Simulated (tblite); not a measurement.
# Nudged elastic band, with input and output: CH5As

CH5As, computed with GFN2-xTB climbing-image nudged elastic band, gas phase (tblite 0.8.0).

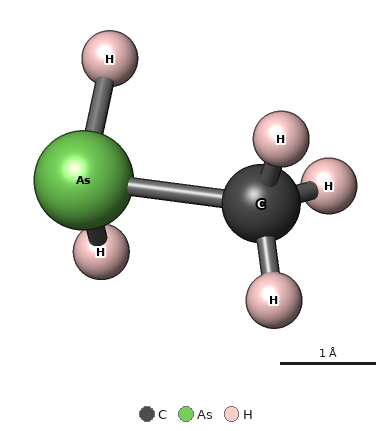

Figure 1. The input geometry (ball-and-stick view, seen at a tilt). Bond lengths as drawn: As–C 1.97 Å, As–H 1.50 Å and C–H 1.09 Å.

Input:
```
{"job": {"xc": "GFN2-xTB", "basis": "xTB", "kind": "neb"}, "charge": 0, "multiplicity": 1}
C     -0.387234     0.791382    -0.770571
As    -0.627239    -1.158061    -0.573416
H     -0.569133     1.126395    -1.789421
H      0.629072     1.063522    -0.485902
H     -1.072123     1.311603    -0.101053
H     -1.904397    -1.203612    -1.362918
H      0.130870    -1.500745    -1.824113
```

The first line tells a small driver script what to run in tblite; the rest is the geometry in Å.

Command:
```bash
OMP_NUM_THREADS=1 python <driver script> task.json out
```

Output:
```
image   E - E0 / eV
  0       0.0000
  1       0.4181
  2       2.7541
  3       0.5244
  4       0.0657
  5       0.0325
  6       0.0000
```

Summary:

| quantity | value |
| --- | --- |
| outcome | converged |
| forward barrier | 2.754 eV |
| hardware | 1 CPU thread, shared host |
| wall time | 1.8 s |
| peak memory | 0.19 GiB |

Hardware used: one thread of Intel Xeon Platinum 8259CL. The machine was shared with other jobs.
